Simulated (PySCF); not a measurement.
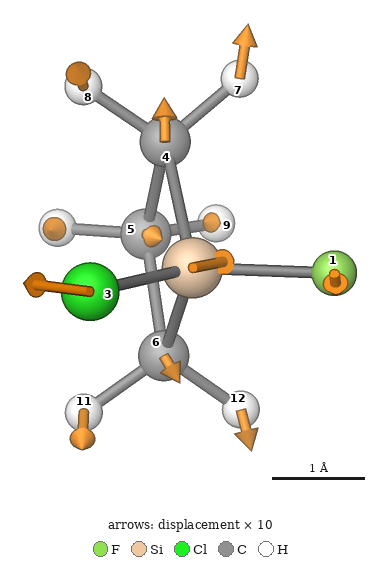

A relaxation of C$_{3}$H$_{6}$ClFSi. The starting structure is drawn; orange arrows show the displacements, 10 times their true length. The two geometries are superimposed by the best rigid fit.

Style: ball-and-stick. Shown from a free direction.

The start comes from GFN2-xTB. Its atoms were then displaced at random by about 0.01 Å.

Computed with PBE0-D3(BJ)/def2-SVP geometry optimisation, gas phase in PySCF 2.14.0, density-fitted response routines. 

Describe the change and its energy.

Answer. Over 6 geometry steps the energy falls by 17.6 kJ/mol. The largest move after the best rigid fit is that of the Cl atom, 0.12 Å. By element the largest moves are Cl 0.12 Å, Si 0.09 Å, H 0.08 Å, C 0.05 Å, F 0.04 Å. Among the contacts that change: Cl–Si 2.004 → 2.061 Å, C–Si 1.908 → 1.865 Å, F–Si 1.648 → 1.623 Å, C–H 1.079 → 1.100 Å. Bond angles that change, for instance: Si–C–C 91.6° → 87.0°, Cl–Si–C 122.8° → 118.2°, Cl–Si–C 122.3° → 118.0°. The run took 44 s on 1 thread of Arm Neoverse V1 (shared host).
